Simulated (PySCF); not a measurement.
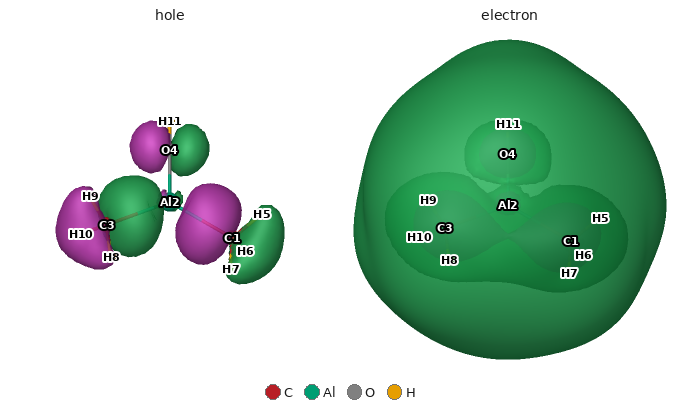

C2H7AlO, SMILES `C[Al](C)O`. Leading natural transition orbital pair of S₂ (TDA singlet states); the surfaces enclose about 85 % of each orbital's density.

Computed with PySCF, PBE0/def2-SVPD, geometry: GFN2-xTB. No frequency check shows the geometry to be a minimum.

The calculation's input:

```python
import numpy as np
from pyscf import gto, scf, dft, tdscf
from pyscf.scf import atom_ks, atom_hf
from scipy.linalg import block_diag

def solve(mol, dm0=None, hcore=None):
    mf = (dft.UKS if mol.spin else dft.RKS)(mol, xc='pbe0')
    mf.grids.level = 3
    mf = mf.density_fit(auxbasis='def2-universal-jkfit')
    mf.conv_tol, mf.max_cycle = 1e-8, 80
    if hcore is not None:
        mf.get_hcore = lambda *args: hcore
    mf.kernel(dm0)
    if not mf.converged:
        mf = mf.newton().run(mf.mo_coeff, mf.mo_occ, max_cycle=30)
    assert mf.converged, 'SCF not converged'
    return mf

mol = gto.M(atom='''
C      1.76851    -0.87979    -0.00093
Al     0.00023     0.05245     0.00480
C     -1.76720    -0.88202    -0.00093
O     -0.00167     1.69989    -0.00157
H      2.41658    -0.50776     0.79729
H      2.30715    -0.70584    -0.93637
H      1.68437    -1.96026     0.12351
H     -1.68169    -1.96239     0.12351
H     -2.41574    -0.51082     0.79729
H     -2.30606    -0.70876    -0.93637
H     -0.00208     2.64584    -0.00746
''', basis='def2-svpd', charge=0, spin=0, verbose=4)
mf = solve(mol)
td = mf.TDA()
td.nstates, td.singlet, td.conv_tol = 6, True, 1e-5
td.kernel()
td.analyze()
x, y = np.array([p[0] for p in td.xy]), np.array([p[1] + 0 * p[0] for p in td.xy])
f, mu = td.oscillator_strength(), td.transition_dipole()
nto = [td.get_nto(state=i + 1, verbose=4) for i in range(len(td.e))]
# spherically averaged free atoms, for the promolecule
atm = atom_ks.get_atm_nrks(mol, xc='pbe0')
pro = block_diag(*[(atm[a[0]][2] * atm[a[0]][3]) @ atm[a[0]][2].T for a in mol._atom])
np.savez('result.npz', e=td.e, f=f, ok=td.converged, w=[n[0] for n in nto], nto=[n[1] for n in nto], x=x, y=y, c=mf.mo_coeff, occ=mf.mo_occ, eps=mf.mo_energy, pro=pro, mu=mu)
```

Run with:

```sh
OMP_NUM_THREADS=1 python input.py
```

The run took 3.5 min on 1 thread of Intel(R) Xeon(R) Platinum 8259CL CPU @ 2.50GHz (Skylake/Cascade Lake), with other jobs on the host, peak memory 0.72 GiB.

Question: Give its energy and the atoms that hole and electron lie on.

Answer: 6.21 eV (200 nm), f = 0.160 (bright), diffuse (Rydberg-like) orbital; the leading pair carries 99 %; hole on C1 and C3 (27 % each), Al2 (17 %) and O4 (12 %), electron on Al2 (42 %), H11 (10 %) and O4 (9 %) (atom shares of so diffuse an orbital are rough); their centroids lie 0.7 Å apart. In canonical orbitals it is mainly HOMO → LUMO (96 %). The HOMO–LUMO gap is 7.16 eV.
